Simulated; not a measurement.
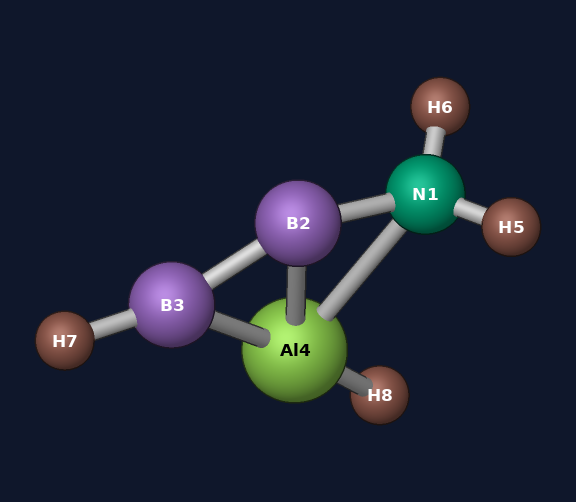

The questions are on Mulliken charges. Computed geometry: PBE0-D4/def2-TZVP optimisation. No frequency run is at hand to confirm it as a minimum. Properties computed with RKS PBE0-D4/def2-TZVP.

List the Mulliken charges.

```tsv
atom	value (e)
N1	−0.42
B2	−0.15
B3	−0.10
Al4	0.13
H5	0.27
H6	0.27
H7	0.05
H8	−0.06
```

Mulliken values depend strongly on the basis set and can even reverse the polarity of a bond.

Timing: the PBE0-D4/def2-TZVP relaxation behind this (8 atoms in its input) took 53 s of wall time on 2 threads of Arm Neoverse V2. The host was shared, and the program was a development build.
